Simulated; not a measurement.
# Is the response still linear at 0.3 V/Å? 2H-MoSSe 3 layers, 2H (AA')

The dipole of a slab grows in proportion to a weak field along its normal. Does the weak-field slope carry to a strong field?

**Method.** Plane waves with PAW datasets (the program's set soft_2), PBE-D3(BJ); atoms held at their relaxed places, 18 Å of vacuum, dipole correction, cell area 8.94 Å², 18×18 k-points, smearing 0.02585 eV. Without field the slab has a gap of 0.23 eV.

| run | field (V/Å) | dipole (e·Å) |
| --- | --- | --- |
| run 1 | −0.10 | −0.18111 |
| run 2 | 0.00 | −0.10043 |
| run 3 | 0.10 | −0.01788 |
| run 4 | 0.30 | ? |

Q: Estimate the withheld value from the rows shown.

A least-squares line through the 3 rows shown has slope 0.816150 and intercept −0.099807; no row lies more than 0.00062 e·Å off it. A perfect conductor with that slope would be 180.95 × 0.81615 / 8.94 = 16.52 Å thick. At 0.30 it gives 0.816150 × 0.30 + (−0.099807) = 0.14504 e·Å, beyond the rows fitted. Rounding and scatter of the rows alone allow about ±0.00187 e·Å there.

The run itself gives 0.15402 e·Å: a miss of +0.00898 e·Å. That is 3.7 % of the induced dipole, a departure from the straight line; meanwhile the gap has gone from 0.23 eV to under 0.05 eV.

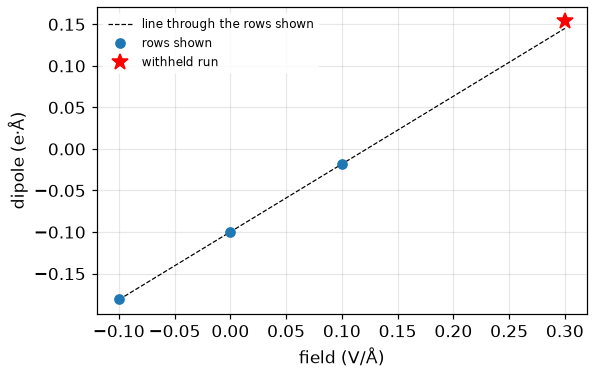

The fit and the withheld run.

**Limits.** Ions are held, so this is the electronic response. Of the series that stay linear within 1 %, this collection keeps about one in seven, and it keeps all that bend. With a small gap or none the response hangs on mesh and smearing, which were not varied here.

Measured cost of this study's runs, whether or not they are used above (PBE-D3(BJ), MoSeS, 9 atoms, cutoff 420 eV), all on 4 threads of Arm Neoverse N1, shared host:

| run | k-mesh | runs | wall time |
| --- | --- | --- | --- |
| cell relaxation | 12×12×1 | 1 | 7.3 min |
| SCF, bands and DOS | 18×18×1 | 1 | 75 s |
| SCF and bands | 18×18×1 | 4 | 82 to 85 s each |
